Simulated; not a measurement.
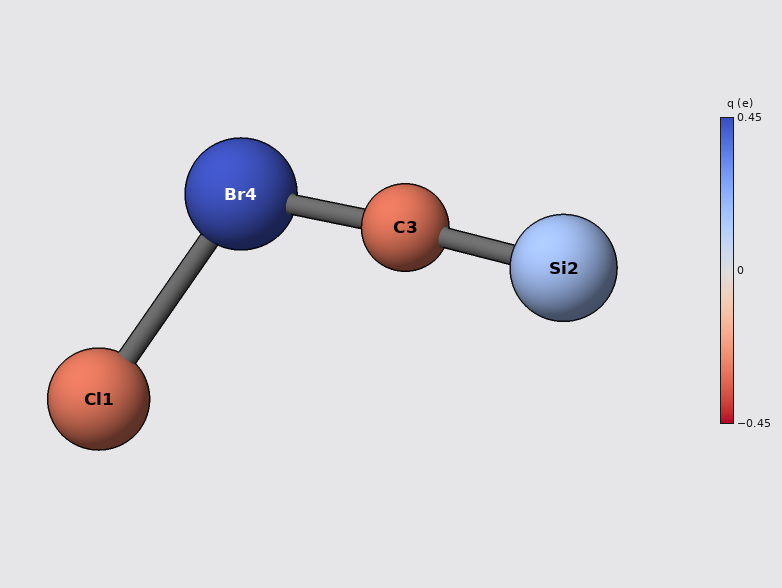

Atoms are coloured by their Mulliken charges. The geometry was computed by an optimisation with PBE0-D4/def2-TZVP. No frequency run is at hand to confirm it as a minimum. Method: RKS PBE0-D4/def2-TZVP.

List the Mulliken charges.

```tsv
atom	value (e)
Cl1	−0.29
Si2	0.15
C3	−0.29
Br4	0.43
```

Mulliken values depend strongly on the basis set and can even reverse the polarity of a bond.

The PBE0-D4/def2-TZVP run behind this (4 atoms in its input) took 39 s (wall time) on 2 threads of Arm Neoverse V1. The host was shared with other jobs. The program was a development build.
